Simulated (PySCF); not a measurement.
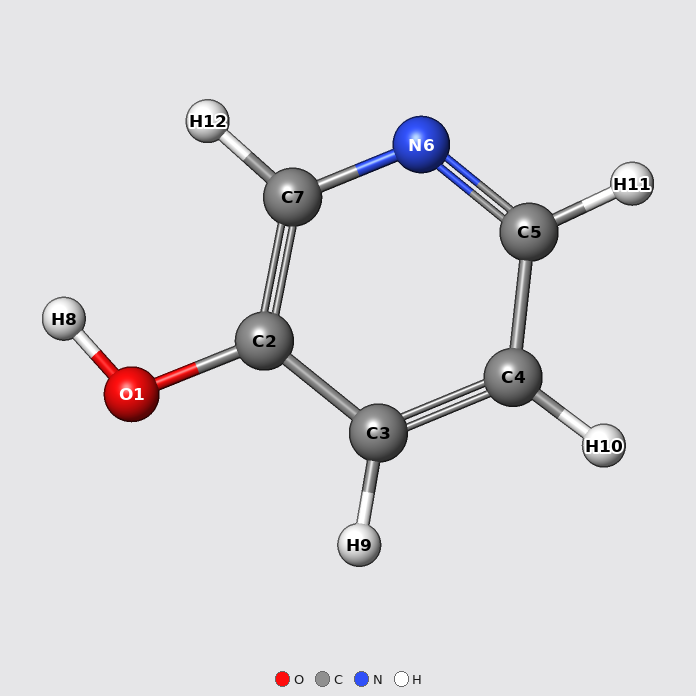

The geometry was computed by an optimisation with GFN2-xTB. No frequency run is at hand to confirm it as a minimum. Level of theory: delta-SCF UKS SCAN, pcX-2 on the ionised atom, pcseg-1 elsewhere, spin-free X2C (PySCF 2.14.0).

Give the core-electron binding energies (to vacuum) of O1 1s, C2 1s, C3 1s, C4 1s, C5 1s, N6 1s, C7 1s.

```csv
atom,level,binding energy (eV)
O1,1s,539.7
C2,1s,292.4
C3,1s,290.7
C4,1s,290.6
C5,1s,291.0
N6,1s,404.6
C7,1s,291.1
```

Cost: the PySCF run behind this (12 atoms in its input) took 85 s (wall time) on one thread (processor not recorded).
